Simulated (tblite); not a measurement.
# C10H9OPS (Phenyl(2-thienyl)phosphine oxide): the cost of one run

Computed with tblite 0.8.0 and PySCF 2.14.0, with density-fitted response routines of our own, on a single molecule in the gas phase. Atoms count from 0, in the outputs and in this text.

### Step 1. The starting structure

22 atoms, charge 0, multiplicity 1; geometry from: force field or distance geometry start.

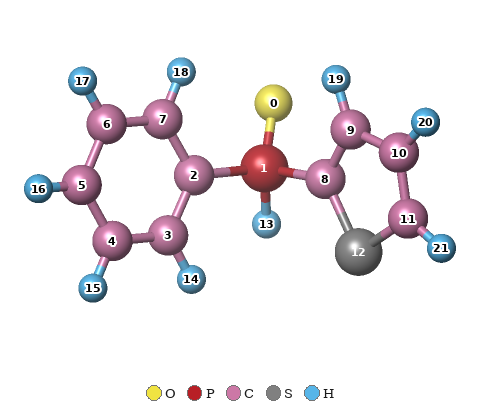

The starting geometry (oxygen yellow, phosphorus red, carbon pink, sulfur grey, hydrogen blue), atoms numbered; sticks join atoms by distance.

### Step 2. Relaxing the molecule with GFN2-xTB

The job: settings as JSON, then the geometry in Å.

```
{"job": {"kind": "relax", "xc": "GFN2-xTB", "basis": "xTB"}, "charge": 0, "multiplicity": 1}
O      0.617000     0.560200    -2.810500
P      0.362700    -0.478200    -1.752400
C     -0.994500    -0.114800    -0.660600
C     -1.617700    -1.118700     0.074900
C     -2.692900    -0.834600     0.931300
C     -3.170300     0.474000     1.018200
C     -2.565900     1.493500     0.274000
C     -1.485300     1.203400    -0.557500
C      1.709700    -0.452400    -0.599900
C      2.395800     0.684600    -0.249100
C      3.424500     0.395900     0.689600
C      3.468700    -0.945200     1.016800
S      2.276900    -1.844300     0.187900
H      0.218000    -1.826000    -2.152600
H     -1.259300    -2.141400     0.020700
H     -3.163400    -1.622200     1.516900
H     -4.001700     0.705900     1.678600
H     -2.938900     2.504100     0.350300
H     -1.030700     1.997000    -1.139400
H      2.190400     1.669900    -0.652600
H      4.098600     1.141500     1.113800
H      4.148100    -1.432700     1.701000
```

On the command line:

```
OMP_NUM_THREADS=1 python probes_run.py task.json out
```

The driver reads the jobs from task.json and runs them one after another.

Q: Estimate the wall time and peak memory of this first job on 1 thread of Arm Neoverse V1, shared host.

About 1.3 s, with a peak of 0.18 GiB.
